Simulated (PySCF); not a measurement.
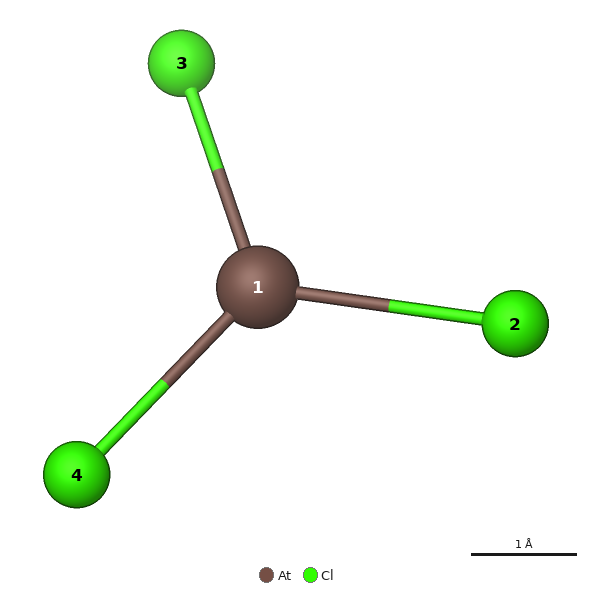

The view is orthographic, and the bar gives the scale. The computed structure is the end point of a PBE/def2-SVP with core potentials optimisation.

Give an XYZ file in the frame of the picture: x to the right, y up, z towards the viewer, origin at the mean of the atomic positions.

```xyz
4
AtCl3
At   0.00   0.00   0.00
Cl   2.46  -0.35   0.61
Cl  -0.73   2.14  -1.20
Cl  -1.73  -1.79   0.59
```

The run behind this (4 atoms in its input) took 25 s (wall time) on 2 threads of Arm Neoverse N1. The host was shared, so the time is rough.
